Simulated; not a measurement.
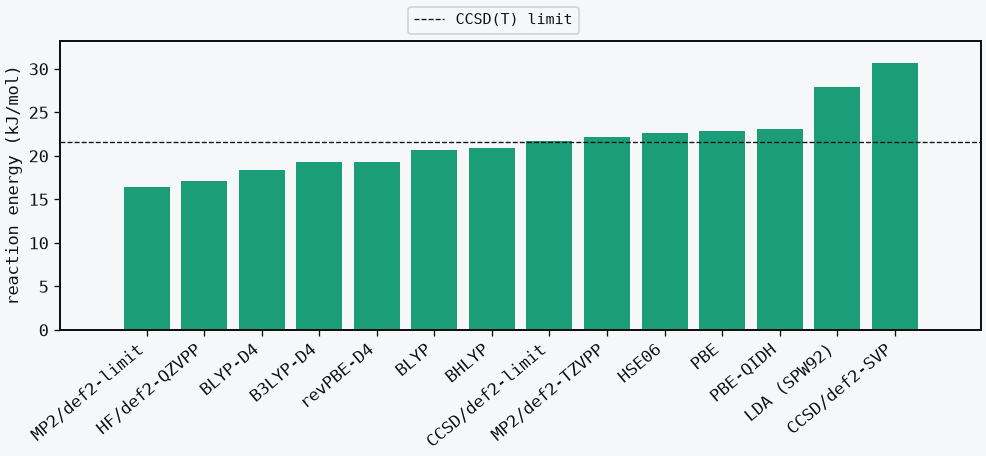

Electronic reaction energy of GaPH₄ ([PH2][GaH2]) + H₂Te ([TeH2]) → PH₃Te (P[TeH]) + GaH₃ ([GaH3]) (SMILES in brackets) at several levels (functionals in def2-TZVPP unless a basis is named), isolated molecules at PBE0-D4 triple-zeta geometries, minima by their frequencies, no zero-point or thermal terms. The line is frozen-core CCSD(T) at the basis limit (MP2 extrapolated from triple and quadruple zeta, plus CCSD(T) less MP2 in a smaller set). PBE-QIDH holds a correlation term that converges slowly with the basis, so part of the distance to the limit is basis error. No dispersion term is added to BLYP, BHLYP, HSE06, PBE and PBE-QIDH. The distance of MP2/def2-TZVPP and CCSD/def2-SVP to the limit includes basis error. Core potentials past Kr. The limit lies 5.7 kJ/mol from CCSD(T)/def2-TZVPP, so the line itself is uncertain by a part of that.

Question: What range do the values span, the line included?

Answer: From 16.4 kJ/mol (MP2/def2-limit) to 30.7 kJ/mol (CCSD/def2-SVP).

Question: Give the values.

Answer:
```csv
level,kJ/mol,less CCSD(T) limit
MP2/def2-limit,16.4,−5.1
HF/def2-QZVPP,17.2,−4.4
BLYP-D4,18.4,−3.1
B3LYP-D4,19.3,−2.3
revPBE-D4,19.3,−2.3
BLYP,20.6,−0.9
BHLYP,20.9,−0.6
CCSD/def2-limit,21.7,0.2
MP2/def2-TZVPP,22.1,0.6
HSE06,22.7,1.1
PBE,22.9,1.4
PBE-QIDH,23.1,1.6
LDA (SPW92),27.9,6.3
CCSD/def2-SVP,30.7,9.2
CCSD(T) limit,21.5,0.0
```

Note: no scalar relativity up to krypton; outer-core shells are correlated without core-valence functions, which makes the correlated values less sure; spin-orbit coupling is left out, and with Te it can shift these values.
